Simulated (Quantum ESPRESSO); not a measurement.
## FePt (Tetraferroplatinum) with spin–orbit coupling along several axes

Which axis do the moments of FePt (Tetraferroplatinum) prefer, and by how much?

Method: PBE; plane waves with PseudoDojo 0.4.1 SR PBE standard potentials, then spin–orbit coupling on the fully relativistic files of the same set, in Quantum ESPRESSO 7.5.

## (1) Set-up

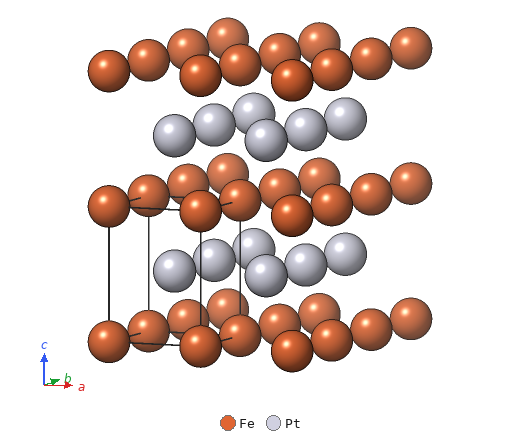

The starting structure, seen slightly off an axis (iron orange, platinum light grey). 2×3×2 cells are drawn. Some periodic images of atoms are drawn too.

The cell comes from the Crystallography Open Database.

## (2) Collinear run on scalar-relativistic files

File pw.in:

```
&CONTROL
  calculation = 'scf'
  prefix = 'pwscf'
  outdir = './tmp'
  pseudo_dir = './pseudo'
  disk_io = 'low'
/
&SYSTEM
  ibrav = 0
  celldm(1) = 8
  nat = 2
  ntyp = 2
  ecutwfc = 90
  nbnd = 26
  occupations = 'smearing'
  smearing = 'fd'
  degauss = 0.00734986
  nspin = 2
  starting_magnetization(1) = 0.175
  starting_magnetization(2) = 0
/
&ELECTRONS
  conv_thr = 4d-11
  electron_maxstep = 150
  mixing_beta = 0.3
/
ATOMIC_SPECIES
Fe     55.8450 Fe.upf
Pt    195.0840 Pt.upf
CELL_PARAMETERS alat
   0.6433336375523    0.0000000000000    0.0000000000000
   0.0000000000000    0.6433336375523    0.0000000000000
   0.0000000000000    0.0000000000000    0.8787226479510
ATOMIC_POSITIONS crystal
Fe      0.0000000000    0.0000000000    0.0000000000
Pt      0.5000000000    0.5000000000    0.5000000000
K_POINTS automatic
10 10 10 0 0 0
```

Launch:

```bash
OMP_NUM_THREADS=1 mpirun -n 4 pw.x -nk 4 -in pw.in > pw.out
```

Output:

```text
Program PWSCF v.7.5 starts

     Message from routine setup:
     using ibrav=0 with symmetry is DISCOURAGED, use correct ibrav instead

     K-points division:     npool     =       4
     Subspace diagonalization in iterative solution of the eigenvalue problem:

     G-vector sticks info
     --------------------
     sticks:   dense  smooth     PW     G-vecs:    dense   smooth      PW
     Sum         757     757    233                21511    21511    3583

     Using Slab Decomposition

     bravais-lattice index     =            0
     lattice parameter (alat)  =       8.0000  a.u.
     unit-cell volume          =     186.2063 (a.u.)^3
     number of atoms/cell      =            2
     number of atomic types    =            2
     number of electrons       =        34.00
     number of Kohn-Sham states=           26
     kinetic-energy cutoff     =      90.0000  Ry
     charge density cutoff     =     360.0000  Ry
     scf convergence threshold =      4.0E-11
     mixing beta               =       0.3000
     number of iterations used =            8  plain     mixing
     Exchange-correlation= PBE
                           (   1   4   3   4   0   0   0)

     celldm(1)=   8.000000  celldm(2)=   0.000000  celldm(3)=   0.000000
     celldm(4)=   0.000000  celldm(5)=   0.000000  celldm(6)=   0.000000

     crystal axes: (cart. coord. in units of alat)
               a(1) = (   0.643334   0.000000   0.000000 )
               a(2) = (   0.000000   0.643334   0.000000 )
               a(3) = (   0.000000   0.000000   0.878723 )

     reciprocal axes: (cart. coord. in units 2 pi/alat)
               b(1) = (  1.554403  0.000000  0.000000 )
               b(2) = (  0.000000  1.554403  0.000000 )
               b(3) = (  0.000000  0.000000  1.138016 )

     PseudoPot. # 1 for Fe read from file:
     Fe.upf
     Pseudo is Norm-conserving + core correction, Zval = 16.0
     Generated using ONCVPSP code by D. R. Hamann
     Using radial grid of 1426 points,  6 beta functions with:
                l(1) =   0
                l(2) =   0
                l(3) =   1
                l(4) =   1
                l(5) =   2
                l(6) =   2

     PseudoPot. # 2 for Pt read from file:
     Pt.upf
     Pseudo is Norm-conserving + core correction, Zval = 18.0
     Generated using ONCVPSP code by D. R. Hamann
     Using radial grid of 1374 points,  8 beta functions with:
                l(1) =   0
                l(2) =   0
                l(3) =   1
                l(4) =   1
                l(5) =   2
                l(6) =   2
                l(7) =   3
                l(8) =   3

     atomic species   valence    mass     pseudopotential
     Fe               16.00    55.84500     Fe( 1.00)
     Pt               18.00   195.08400     Pt( 1.00)

     Starting magnetic structure
     atomic species   magnetization
     Fe              0.175
     Pt              0.000

     16 Sym. Ops., with inversion, found

   Cartesian axes

     site n.     atom                  positions (alat units)
         1        Fe     tau(   1) = (   0.0000000   0.0000000   0.0000000  )
         2        Pt     tau(   2) = (   0.3216668   0.3216668   0.4393613  )

     number of k points=   126  Fermi-Dirac smearing, width (Ry)=  0.0073

     Number of k-points >= 100: set verbosity='high' to print them.

     Dense  grid:    21511 G-vectors     FFT dimensions: (  32,  32,  45)

     Generating pointlists ...
     new r_m :   0.2609 (alat units)  2.0870 (a.u.) for type    1
     new r_m :   0.2609 (alat units)  2.0870 (a.u.) for type    2

     Initial potential from superposition of free atoms

     starting charge      33.9995, renormalised to      34.0000
     Starting wfcs are   20 randomized atomic wfcs +    6 random wfcs

     Self-consistent Calculation

     iteration #  1     ecut=    90.00 Ry     beta= 0.30
     Davidson diagonalization with overlap
     ethr =  1.00E-02,  avg # of iterations =  4.4

     total energy              =    -510.86305072 Ry
     estimated scf accuracy    <       2.57236955 Ry

     total magnetization       =     1.57 Bohr mag/cell
     absolute magnetization    =     1.64 Bohr mag/cell

     iteration #  2     ecut=    90.00 Ry     beta= 0.30
     Davidson diagonalization with overlap
     ethr =  7.57E-03,  avg # of iterations =  1.9

     total energy              =    -511.45681474 Ry
     estimated scf accuracy    <       6.53693079 Ry

     total magnetization       =     1.82 Bohr mag/cell
     absolute magnetization    =     1.90 Bohr mag/cell

     iteration #  3     ecut=    90.00 Ry     beta= 0.30
     Davidson diagonalization with overlap
     ethr =  7.57E-03,  avg # of iterations =  1.2

     total energy              =    -511.86913369 Ry
     estimated scf accuracy    <       0.29603311 Ry

     total magnetization       =     3.22 Bohr mag/cell
     absolute magnetization    =     3.26 Bohr mag/cell

     [... further iterations left out ...]

     iteration # 12     ecut=    90.00 Ry     beta= 0.30
     Davidson diagonalization with overlap
     ethr =  3.21E-10,  avg # of iterations =  1.9

     total energy              =    -511.90323989 Ry
     estimated scf accuracy    <          6.8E-09 Ry

     total magnetization       =     3.38 Bohr mag/cell
     absolute magnetization    =     3.56 Bohr mag/cell

     iteration # 13     ecut=    90.00 Ry     beta= 0.30
     Davidson diagonalization with overlap
     ethr =  2.00E-11,  avg # of iterations =  2.1

     total energy              =    -511.90323990 Ry
     estimated scf accuracy    <          1.0E-09 Ry

     total magnetization       =     3.38 Bohr mag/cell
     absolute magnetization    =     3.56 Bohr mag/cell

     iteration # 14     ecut=    90.00 Ry     beta= 0.30
     Davidson diagonalization with overlap
     ethr =  3.05E-12,  avg # of iterations =  2.0

     total energy              =    -511.90323990 Ry
     estimated scf accuracy    <          9.5E-11 Ry

     total magnetization       =     3.38 Bohr mag/cell
     absolute magnetization    =     3.56 Bohr mag/cell

     iteration # 15     ecut=    90.00 Ry     beta= 0.30
     Davidson diagonalization with overlap
     ethr =  2.78E-13,  avg # of iterations =  2.1

     Magnetic moment per site  (integrated on atomic sphere of radius R)
     atom   1 (R=0.261)  charge= 14.7152  magn=  3.0472
     atom   2 (R=0.261)  charge= 15.8027  magn=  0.4013

     End of self-consistent calculation

     Number of k-points >= 100: set verbosity='high' to print the bands.

     the Fermi energy is    20.7155 ev

!    total energy              =    -511.90323990 Ry
     estimated scf accuracy    <          3.0E-11 Ry
     smearing contrib. (-TS)   =      -0.00302163 Ry
     internal energy E=F+TS    =    -511.90021826 Ry

     The total energy is F=E-TS. E is the sum of the following terms:
     one-electron contribution =    -162.52589542 Ry
     hartree contribution      =     102.79133359 Ry
     xc contribution           =     -83.18964072 Ry
     ewald contribution        =    -368.97601571 Ry

     total magnetization       =     3.38 Bohr mag/cell
     absolute magnetization    =     3.56 Bohr mag/cell

     convergence has been achieved in  15 iterations

=------------------------------------------------------------------------------=
   JOB DONE.
=------------------------------------------------------------------------------=
```

Run time: 69 s. Hardware: 4 MPI ranks of Arm Neoverse V1, shared host; peak memory 0.52 GiB.

Spin moment in the atom's sphere by atom:

```
atom  spin moment in the atom's sphere (μB)
 Fe1                                   3.05
 Pt2                                   0.40
```

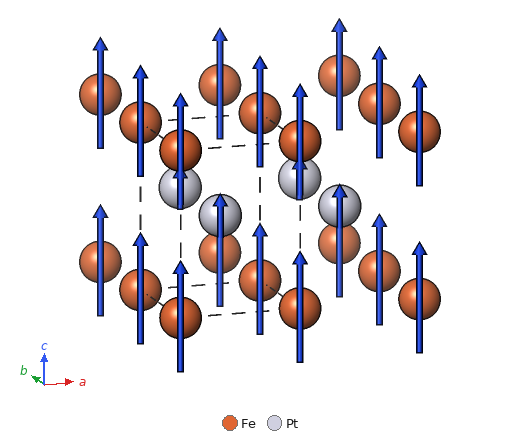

Spin moment in the atom's sphere as arrows, the longest 3.05 μB. Up and down stand for the sign. Arrows give size and sign along the axis of quantisation, drawn up and down the page. Each arrow also spans its atom, so small moments look longer than they are. 2×2×1 cells are drawn. Some periodic images of atoms are drawn too.

This step gave:

```
smearing term TS       : 0.04111 eV
magnetization          : 3.379 μB
absolute magnetization : 3.562 μB
final state            : ferromagnetic
```

## (3) One pass along [001] on 13×13×13

Each pass runs in a folder of its own that holds a copy of a collinear save from that input. The collinear spin density is turned to the axis, and its potential is diagonalised once with spin–orbit coupling on fully relativistic PseudoDojo files; the sums over occupied states, with the smearing term, are then compared.

File pass.in:

```
&CONTROL
  calculation = 'nscf'
  prefix = 'pwscf'
  outdir = './tmp'
  pseudo_dir = './pseudo_fr'
  disk_io = 'low'
/
&SYSTEM
  ibrav = 0
  celldm(1) = 8
  nat = 2
  ntyp = 2
  ecutwfc = 90
  nbnd = 48
  occupations = 'smearing'
  smearing = 'fd'
  degauss = 0.00734986
  noncolin = .true.
  lspinorb = .true.
  lforcet = .true.
  starting_magnetization(1) = 0.175
  angle1(1) = 0
  angle2(1) = 0
  starting_magnetization(2) = 0
  angle1(2) = 0
  angle2(2) = 0
/
&ELECTRONS
  conv_thr = 4d-11
  electron_maxstep = 150
  mixing_beta = 0.3
  startingpot = 'file'
  startingwfc = 'random'
  diago_thr_init = 1d-09
  diago_full_acc = .true.
/
ATOMIC_SPECIES
Fe     55.8450 Fe.upf
Pt    195.0840 Pt.upf
CELL_PARAMETERS alat
   0.6433336375523    0.0000000000000    0.0000000000000
   0.0000000000000    0.6433336375523    0.0000000000000
   0.0000000000000    0.0000000000000    0.8787226479510
ATOMIC_POSITIONS crystal
Fe      0.0000000000    0.0000000000    0.0000000000
Pt      0.5000000000    0.5000000000    0.5000000000
K_POINTS automatic
13 13 13 0 0 0
```

Launch:

```bash
OMP_NUM_THREADS=1 mpirun -n 4 pw.x -nk 4 -in pass.in > pass.out
```

Output:

```text
[banner, memory and clock lines left out]
Program PWSCF v.7.5 starts

     Fixed quantization axis for GGA:     0.000000    0.000000    1.000000
     Message from routine setup:
     using ibrav=0 with symmetry is DISCOURAGED, use correct ibrav instead

     bravais-lattice index     =            0
     lattice parameter (alat)  =       8.0000  a.u.
     unit-cell volume          =     186.2063 (a.u.)^3
     number of atoms/cell      =            2
     number of atomic types    =            2
     number of electrons       =        34.00
     number of Kohn-Sham states=           48
     kinetic-energy cutoff     =      90.0000  Ry
     charge density cutoff     =     360.0000  Ry
     Exchange-correlation= PBE
                           (   1   4   3   4   0   0   0)
     Noncollinear calculation with spin-orbit

     [... lines left out ...]
     PseudoPot. # 1 for Fe read from file:
     Fe.upf
     Pseudo is Norm-conserving + core correction, Zval = 16.0

     PseudoPot. # 2 for Pt read from file:
     Pt.upf
     Pseudo is Norm-conserving + core correction, Zval = 18.0

     atomic species   valence    mass     pseudopotential
     Fe               16.00    55.84500     Fe( 1.00)
     Pt               18.00   195.08400     Pt( 1.00)

     16 Sym. Ops., with inversion, found

   Cartesian axes

     site n.     atom                  positions (alat units)
         1        Fe     tau(   1) = (   0.0000000   0.0000000   0.0000000  )
         2        Pt     tau(   2) = (   0.3216668   0.3216668   0.4393613  )

     number of k points=   196  Fermi-Dirac smearing, width (Ry)=  0.0073

     Number of k-points >= 100: set verbosity='high' to print them.

     Dense  grid:    21511 G-vectors     FFT dimensions: (  32,  32,  45)

     Generating pointlists ...
     new r_m :   0.2609 (alat units)  2.0870 (a.u.) for type    1
     new r_m :   0.2609 (alat units)  2.0870 (a.u.) for type    2
     Message from routine read_rhog:
     some spin components not found

 -----------
Spin angles Theta, Phi (degree) =   0.0000  0.0000
 -----------

     The potential is recalculated from file :
     [... lines left out ...]
     Starting wfcs are random

     Band Structure Calculation
     Davidson diagonalization with overlap

     ethr =  1.00E-09,  avg # of iterations = 32.2

     End of band structure calculation

     Number of k-points >= 100: set verbosity='high' to print the bands.

     the Fermi energy is    20.7804 ev
     (compare with:    20.7155 eV, computed in scf)
```

Elapsed: 2.6 min, on 4 MPI ranks; peak memory 1.1 GiB.

## (4) One pass along [100] on 13×13×13

pass.in: that of step 3 with these lines changed.

```diff
@@ -21,6 +21,6 @@
   starting_magnetization(1) = 0.175
-  angle1(1) = 0
+  angle1(1) = 90
   angle2(1) = 0
   starting_magnetization(2) = 0
-  angle1(2) = 0
+  angle1(2) = 90
   angle2(2) = 0
```

Output:

```text
     [... lines left out ...]
Program PWSCF v.7.5 starts
     [... lines left out ...]
     number of atoms/cell      =            2
     [... lines left out ...]
     number of electrons       =        34.00
     number of Kohn-Sham states=           48
     kinetic-energy cutoff     =      90.0000  Ry
     charge density cutoff     =     360.0000  Ry
     [... lines left out ...]
     Noncollinear calculation with spin-orbit
     [... lines left out ...]
      8 Sym. Ops., with inversion, found
     [... lines left out ...]
     number of k points=   343  Fermi-Dirac smearing, width (Ry)=  0.0073
     [... lines left out ...]
Spin angles Theta, Phi (degree) =  90.0000  0.0000
     [... lines left out ...]
     the Fermi energy is    20.7747 ev
     (compare with:    20.7155 eV, computed in scf)
```

Run time: 4.6 min. Hardware: 4 MPI ranks; peak memory 1.6 GiB; 19 min of CPU time.

## (5) The smearing term

The sum of energies times occupations is what pw.x prints as eband (for fewer than 100 k points). With Fermi–Dirac smearing the quantity to compare holds −TS as well, computed here from the energies and weights in the run's XML file (meV a cell, from the first axis, mesh 13×13×13):

| axis | plain sum | −TS | free energy |
| --- | --- | --- | --- |
| [001] | 0.0000 | 0.0000 | 0.0000 |
| [100] | 2.8773 | -0.3415 | 2.5358 |

## (6) Shares of the atoms

projwfc.x runs in the folder of each pass; ef_0 is the Fermi energy of the pass along the first axis on this mesh. The input for the second axis:

File projwfc.in:

```
&PROJWFC
  prefix = 'pwscf'
  outdir = './tmp'
  lsym = .false.
  filproj = 'proj'
  lforcet = .true.
  ef_0 = 20.78037948
  ngauss = -99
  degauss = 0.00734986
  DeltaE = 0.05
/
```

Launch:

```bash
OMP_NUM_THREADS=1 mpirun -n 4 projwfc.x -nk 4 -in projwfc.in > projwfc.out
```

It took 7.5 s on 4 MPI ranks; peak memory 0.34 GiB; 32 s of CPU time.

The plain sum projected on atomic orbitals, with energies counted from the first axis' chemical potential (meV, from the first axis):

| atom | [100] |
| --- | --- |
| Fe1 | 1.274 |
| Pt2 | 1.098 |

(Part 1 of 2 ends here.)

[Logs and program files are shortened in this print: banners, set-up blocks, solver, clock and traceback lines can be left out without a mark of their own.]

[Logs are printed without paths, hosts, clocks, repeated set-up lines and the standing remarks that a program may print on its own settings, such as how far it seeks lower states.]

[Hosts, paths, dates, database ids (printed as entryN), source tags and the programs' standing remarks are cut or masked in the printed files.]

[Where a cell is said to come from a database of computed structures, the database is the Materials Project.]
